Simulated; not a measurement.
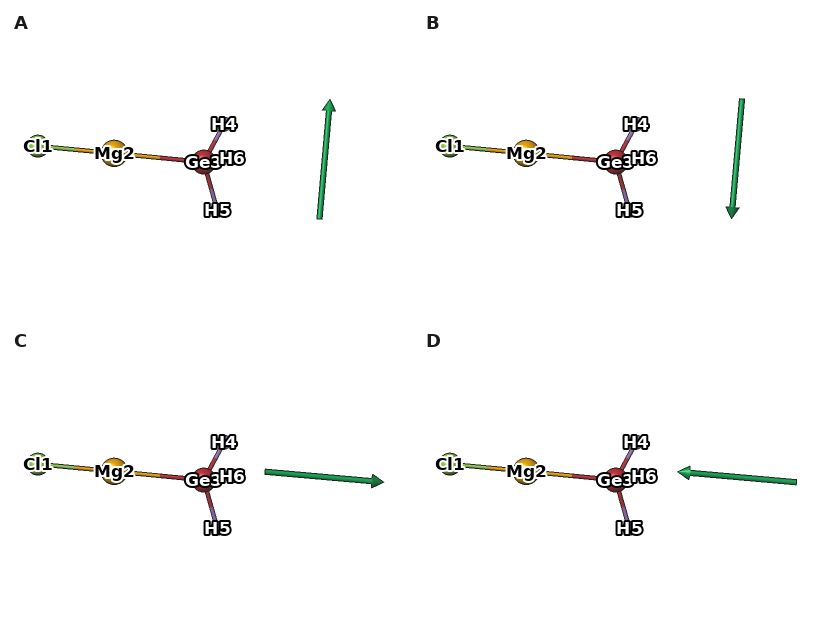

The same molecule four times, each with an arrow. Computed geometry: PBE0-D4/def2-TZVP optimisation. No frequency run is at hand to confirm it as a minimum. Properties computed with RKS PBE0-D4/def2-TZVP.

> Which arrow points along the dipole moment, from the negative to the positive end?

C. The dipole moment is 1.38 D; it points from the side of Cl1 to the side of H4, H5, H6 (the outermost atoms at the two ends).

Cost: the PBE0-D4/def2-TZVP relaxation behind this (6 atoms in its input) took 18 s on 2 threads of Intel Xeon Platinum 8259CL. The host was shared, and the program was a development build.
